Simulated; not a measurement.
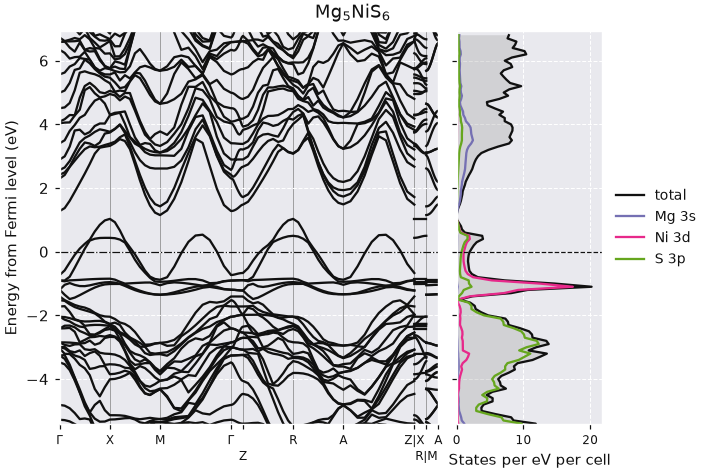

Band structure and density of states. Energies are counted from the Fermi level. The partial curves are projected on Löwdin-orthogonalised atomic shells; they sum to less than the total at higher energies, where shells without a projector contribute.

Calculation on Mg5NiS6, space group P4/mmm, 12 atoms in the cell.

Level of theory: DFT PBE, scalar-relativistic, plane waves, PAW, no spin polarisation, 10×10×4 k mesh, 420 eV cutoff.

> Does this material conduct, going by its bands?

A metal: 2 bands cross the Fermi level along this path.

> Where is the tallest peak in the window, and which states make it?

The tallest peak in the window is at −1.1 eV; by projected weight it is Ni 3d (85 %) and S 3p (15 %).

> Which states dominate at the Fermi level?

By projected weight, the states within 0.3 eV of the Fermi level are Ni 3d (60 %) and S 3p (40 %).

The run has no spin polarisation, so a magnetic state may lie lower. The structure is an invented one, so it need not be a known or stable phase.

Run time: the PBE single point behind this (12 atoms in its input) took 42 s of wall time on 4 threads of Intel Xeon Platinum 8488C (Sapphire Rapids), with a peak memory of 1.5 GiB. The host was shared with other jobs. The program was a development build.
